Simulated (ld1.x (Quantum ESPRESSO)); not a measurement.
# A TM potential for Tb, from input to tests

Do these settings give a usable potential? It is generated, then checked for transferability, scattering, ghosts and hardness.

The numbers are computed with ld1.x (Quantum ESPRESSO) 7.5 (LDA (PW92), scalar-relativistic, spin-unpolarised reference atom).

### 1 The atom and the settings

The settings as typed:

```
element                        : terbium (Tb, Z = 65)
type                           : norm-conserving Troullier–Martins (Kleinman–Bylander form)
frozen core                    : [Kr] 4d10
valence charge                 : 19
reference configuration        : 4f9 5s2 5p6 5d0 6s1 6p0 (charge +1)
partial waves                  : 5s (bound): rc 1.60 bohr; 5p (bound): rc 1.60 bohr; 5d (bound, empty): rc 3.40 bohr; 4f (bound): rc 0.95 bohr
occupied shells without a wave : 6s
local potential                : all-electron potential smoothed inside 2.80 bohr (lloc = -1)
core correction                : Bessel-smoothed model core, default radius (core density twice the valence density)
```

The nodes and maxima of the atom's own shells, from an earlier all-electron run, set the scale for the radii.

All-electron outer shells of the reference configuration (LDA (PW92), scalar-relativistic, ld1.x):

| shell | level (eV) | outermost node (bohr) | outermost maximum (bohr) |
| --- | --- | --- | --- |
| 4p | -286.19 | 0.28 | 0.53 |
| 4d | -153.20 | 0.26 | 0.55 |
| 5s | -54.13 | 0.64 | 1.18 |
| 5p | -31.43 | 0.69 | 1.35 |
| 4f | -9.67 | – | 0.56 |
| 6s | -9.00 | 1.59 | 3.24 |
| 5d | -7.22 | 0.78 | 2.04 |
| 6p | -5.54 | 1.92 | 4.21 |

### 2 Generation

Tb.in

```
 &input
   title='Tb', zed=65., rel=1, dft='PW', iswitch=3,
   config='[Xe] 4f9 5d0 6s1 6p0',
   nld=4, rlderiv=3.70, eminld=-6.0, emaxld=5.0, deld=0.02
 /
 &inputp
   pseudotype=2, tm=.true., lloc=-1, rcloc=2.80,
   nlcc=.true., new_core_ps=.true.,
   file_pseudopw='Tb.UPF', file_wfcaegen='ae.wfc', file_wfcncgen='nc.wfc', file_beta='beta', file_chi='chi'
 /
4
5S  1  0   2.00   0.00  1.60  1.60  0.0
5P  2  1   6.00   0.00  1.60  1.60  0.0
5D  3  2   0.00   0.00  3.40  3.40  0.0
4F  4  3   9.00   0.00  0.95  0.95  0.0
 &test
   configts(1)='4f9 5s2 5p6 5d0 6s1 6p0'
 /
```

Started as:

```sh
$ ld1.x < Tb.in > Tb.out
```

What the program wrote to Tb.out (without the banner and most projector matrices):

```text
     Program LD1 v.7.5
     --------------------------- All-electron run ----------------------------

     Tb
     scalar relativistic calculation

     atomic number is 65.00
     dft =PW   lsd =0 sic =0 latt =0  beta=0.20 tr2=1.0E-14
     Exchange-correlation= PW
                           (   1   4   0   0   0   0   0)
     mesh =1263 r(mesh) =  99.54529 a.u. xmin = -7.00 dx = 0.01250
     1 Ry =  13.60569312 eV, c = 137.03599908

     n l     nl                  e(Ry)          e(Ha)          e(eV)
     1 0     1S 1( 2.00)     -3808.7221     -1904.3610    -51820.3034
     2 0     2S 1( 2.00)      -631.8382      -315.9191     -8596.5973
     2 1     2P 1( 6.00)      -561.7272      -280.8636     -7642.6881
     3 0     3S 1( 2.00)      -140.4629       -70.2314     -1911.0949
     3 1     3P 1( 6.00)      -118.8428       -59.4214     -1616.9380
     4 0     4S 1( 2.00)       -28.1560       -14.0780      -383.0825
     4 1     4P 1( 6.00)       -21.0345       -10.5172      -286.1889
     3 2     3D 1(10.00)       -90.6165       -45.3082     -1232.8999
     5 0     5S 1( 2.00)        -3.9782        -1.9891       -54.1261
     5 1     5P 1( 6.00)        -2.3097        -1.1549       -31.4252
     4 2     4D 1(10.00)       -11.2601        -5.6301      -153.2015
     4 3     4F 1( 9.00)        -0.7109        -0.3554        -9.6719
     5 2     5D 1( 0.00)        -0.5303        -0.2652        -7.2152
     6 0     6S 1( 1.00)        -0.6618        -0.3309        -9.0045
     6 1     6P 1( 0.00)        -0.4071        -0.2035        -5.5387

     final scf error:  8.3E-15 reached in  33 iterations

     Etot =  -23401.963134 Ry,  -11700.981567 Ha, -318399.928875 eV

     Ekin =   25183.589120 Ry,   12591.794560 Ha,  342640.185300 eV
     Encl =  -57178.098179 Ry,  -28589.049090 Ha, -777947.657184 eV
     Eh   =    9088.507493 Ry,    4544.253747 Ha,  123655.443898 eV
     Exc  =    -495.961568 Ry,    -247.980784 Ha,   -6747.900889 eV

     normalization and overlap integrals

     s(1S/1S) =  1.000000  <r> =   0.0215  <r2> =    0.0006  r(max) =   0.0136
     s(2S/2S) =  1.000000  <r> =   0.0916  <r2> =    0.0099  r(max) =   0.0772
     s(2P/2P) =  1.000000  <r> =   0.0809  <r2> =    0.0080  r(max) =   0.0632
     s(3S/3S) =  1.000000  <r> =   0.2396  <r2> =    0.0656  r(max) =   0.2205
     s(3P/3P) =  1.000000  <r> =   0.2383  <r2> =    0.0658  r(max) =   0.2150
     s(4S/4S) =  1.000000  <r> =   0.5418  <r2> =    0.3314  r(max) =   0.5031
     s(4P/4P) =  1.000000  <r> =   0.5740  <r2> =    0.3750  r(max) =   0.5289
     s(3D/3D) =  1.000000  <r> =   0.2166  <r2> =    0.0551  r(max) =   0.1761
     s(5S/5S) =  1.000000  <r> =   1.3253  <r2> =    1.9795  r(max) =   1.1772
     s(5P/5P) =  1.000000  <r> =   1.5703  <r2> =    2.8102  r(max) =   1.3507
     s(4D/4D) =  1.000000  <r> =   0.6242  <r2> =    0.4525  r(max) =   0.5491
     s(4F/4F) =  1.000000  <r> =   0.9018  <r2> =    1.1227  r(max) =   0.5561
     s(5D/5D) =  1.000000  <r> =   2.7824  <r2> =    9.3137  r(max) =   2.0403
     s(6S/6S) =  1.000000  <r> =   3.7148  <r2> =   15.5142  r(max) =   3.2401
     s(6P/6P) =  1.000000  <r> =   4.7671  <r2> =   25.5615  r(max) =   4.2127

     ------------------------ End of All-electron run ------------------------

     --------------------- Generating NC pseudopotential ---------------------

      Generating local potential from pseudized AE potential:
      Matching radius rcloc =   2.8000

      Local pseudo, rcloc= 2.789 Estimated cut-off energy=     3.03 Ry

      Computing core charge for nlcc:

       r > 0.79 : true rho core
      Core charge pseudized with two Bessel functions
      Integrated core pseudo-charge :  27.56

      Wfc   5S  rcut= 1.609  Using Troullier-Martins method

      Wfc   5P  rcut= 1.609  Using Troullier-Martins method

      Wfc   5D  rcut= 3.406  Using Troullier-Martins method

      Wfc   4F  rcut= 0.952  Using Troullier-Martins method

     ------------------- End of pseudopotential generation -------------------

     [... the all-electron block is printed once more ...]


     Computing logarithmic derivative in   3.69464

       Warning: n=4, l=3 expected 0 nodes, found 1
       Setting wfc to zero for this iteration
       (This warning will only be printed once per wavefunction)

       Warning: n=1, l=0 expected 0 nodes, found 1
       Setting wfc to zero for this iteration
       (This warning will only be printed once per wavefunction)

     Computing logarithmic derivative in   3.69464
     Computing the partial wave expansion
     R is outside the sphere for l=    0 j= 0.00
     R is outside the sphere for l=    1 j= 0.00
     R is outside the sphere for l=    2 j= 0.00
     R is outside the sphere for l=    3 j= 0.00

     ---------------------- Testing the pseudopotential ----------------------

     Tb
     scalar relativistic calculation

     atomic number is 65.00   valence charge is 19.00
     dft =PW   lsd =0 sic =0 latt =0  beta=0.20 tr2=1.0E-14
     mesh =1263 r(mesh) =  99.54529 xmin = -7.00 dx = 0.01250

     n l     nl             e AE (Ry)        e PS (Ry)    De AE-PS (Ry)
     4 3     4F   1( 9.00)       -0.71087       -0.71075       -0.00012
     1 0     5S   1( 2.00)       -3.97820       -3.97821        0.00001
     2 1     5P   1( 6.00)       -2.30971       -2.30972        0.00002
     3 2     5D   1( 0.00)       -0.53031       -0.53031        0.00000
     2 0     6S   1( 1.00)       -0.66182       -0.71618        0.05436  !
     3 1     6P   1( 0.00)       -0.40709       -0.40427       -0.00282

     eps = 1.3E-15  iter = 18

     Etot =  -23401.963134 Ry,  -11700.981567 Ha, -318399.928875 eV
     Etotps =  -358.729824 Ry,    -179.364912 Ha,   -4880.767896 eV

     Ekin =     325.894953 Ry,     162.947476 Ha,    4434.026715 eV
     Encl =    -497.183363 Ry,    -248.591682 Ha,   -6764.524264 eV
     Ehrt =     234.657947 Ry,     117.328973 Ha,    3192.684011 eV
     Ecxc =    -141.115301 Ry,     -70.557651 Ha,   -1919.971486 eV
     (Ecc =     -99.406276 Ry,     -49.703138 Ha,   -1352.491292 eV)
     Epseu=    -280.984058 Ry,    -140.492029 Ha,   -3822.982872 eV

     ---------------------- End of pseudopotential test ----------------------
```

Wall time 3.8 s (1 thread, shared host). This counts the later configuration tests of the new file too.

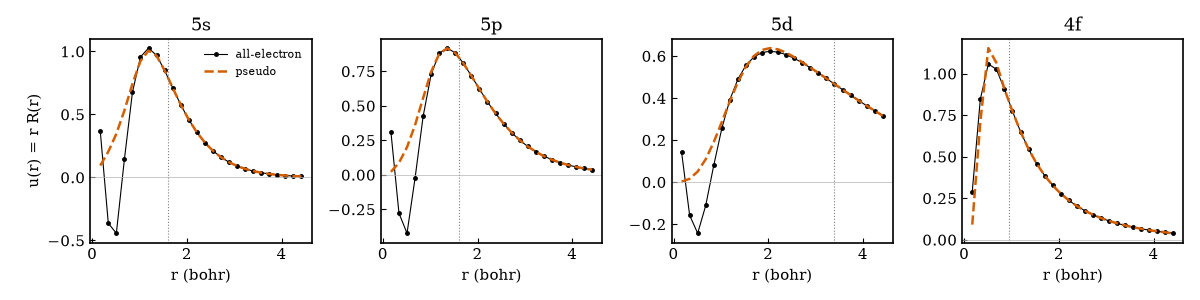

Bound waves of the atom and their pseudo partners (5s, 5p, 5d, 4f), with the matching radii dotted. The curves join 26 sampled radii, too few to resolve the innermost nodes.

(Part 1 of 2 ends here.)
